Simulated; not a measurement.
**CH8N2O2SSi (SMILES N[SiH](O)C(N)(O)S): density, localisation and related maps**

Input file:

```
crystal:
  periodic: [false, false, false]
  atoms:
    - { symbol: "N", position_ang: [-2.0242, 0.4544, 0.2206] }
    - { symbol: Si, position_ang: [-0.4695, 0.8217, 0.6951] }
    - { symbol: O, position_ang: [-0.5087, 0.2776, 2.2505] }
    - { symbol: C, position_ang: [0.9035, -0.1696, -0.4387] }
    - { symbol: "N", position_ang: [0.2852, -1.4923, -0.7883] }
    - { symbol: O, position_ang: [2.0779, -0.4114, 0.1731] }
    - { symbol: S, position_ang: [1.062, 0.771, -1.9569] }
    - { symbol: H, position_ang: [-1.94302, 0.05924, -0.77523] }
    - { symbol: H, position_ang: [-2.30883, -0.42129, 0.78844] }
    - { symbol: H, position_ang: [-0.2866, 2.2925, 0.7142] }
    - { symbol: H, position_ang: [0.3964, 0.0992, 2.6516] }
    - { symbol: H, position_ang: [0.0698, -1.9491, 0.1218] }
    - { symbol: H, position_ang: [-0.6794, -1.2928, -1.2202] }
    - { symbol: H, position_ang: [2.3866, -1.1703, -0.3221] }
    - { symbol: H, position_ang: [1.7142, -0.2005, -2.6037] }
basis:
  gaussian: { orbitals: def2-SVP }
hamiltonian:
  xc: b3lyp
  dispersion: d4
relax:
  f_tol: 0.015
  max_steps: 40
output:
  orbitals: {}
```

Launched as:

```sh
dft run input.yaml --threads 2 --pin off --max-ram 3072MiB --backend cpu --events-out ev --progress --plain --runs-dir out
```

The fields are those of the relaxed geometry.

Theory: RKS B3LYP-D4/def2-SVP.

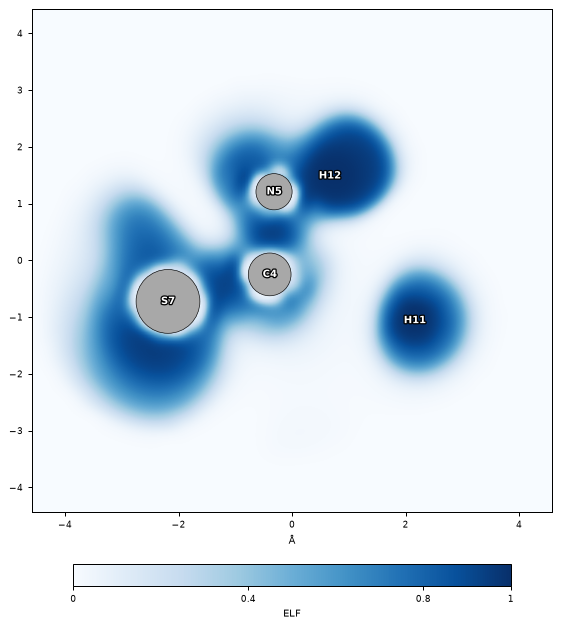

Figure 1. Electron localisation function on the plane of atoms N5, C4 and S7. Grey discs cover the atomic cores.

### Interpret the plot.

The section cuts through C, N, S and H sites.
C–N (1.46 Å): the ELF peaks at about 0.95 between the atoms: a shared electron pair.
C–S (1.85 Å): the ELF peaks at about 0.90 between the atoms; a shared electron pair.
The ELF also peaks beside S7, away from the bonds: lone-pair regions.

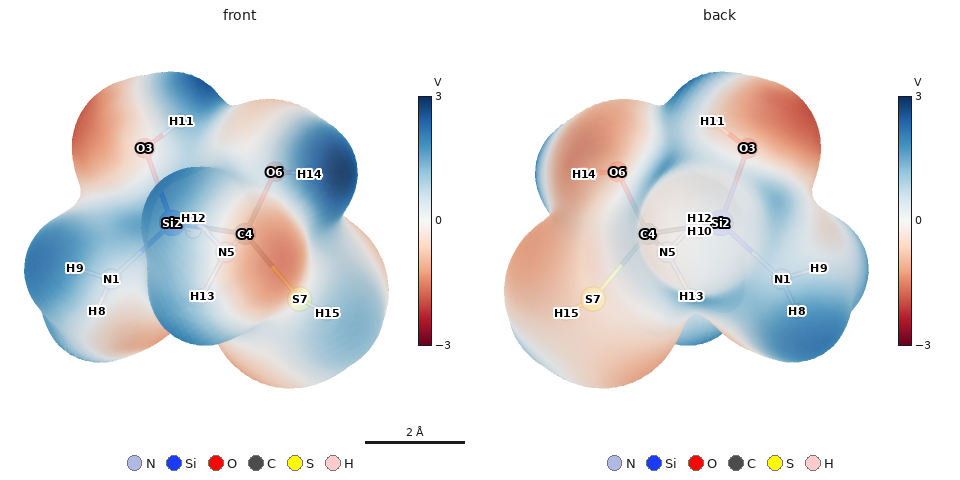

Figure 2. The molecular electrostatic potential painted on the density surface at 0.004 e/bohr³, seen from the front and from behind; red is negative and blue positive.

### Where is the surface potential most negative and most positive?

The most negative region (about −1.8 V) lies over O3, the most positive (about +2.7 V) over H14. O3 is a likely acceptor of a hydrogen bond.

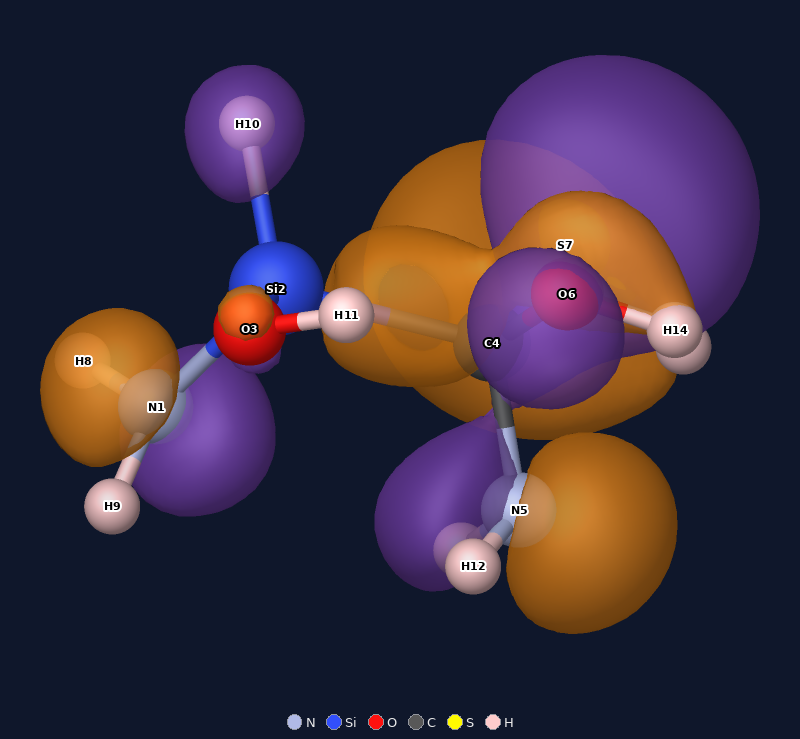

Figure 3. The HOMO−1 at ±0.08 Å⁻³ᐟ² (orange and purple are the two phases), seen from one side.

### Where does this orbital lie, and at what energy?

It lies mainly on S7 (about 55 %), N5 (about 10 %), O6 (about 10 %) and C4 (about 5 %). Its energy is −6.60 eV.

Timing: the B3LYP-D4/def2-SVP relaxation behind this (15 atoms in its input) needed 62 s (wall time) on 2 threads of Intel Xeon 6975P-C (Granite Rapids), with a peak memory of 0.48 GiB. The host was shared, and the program was a development build.
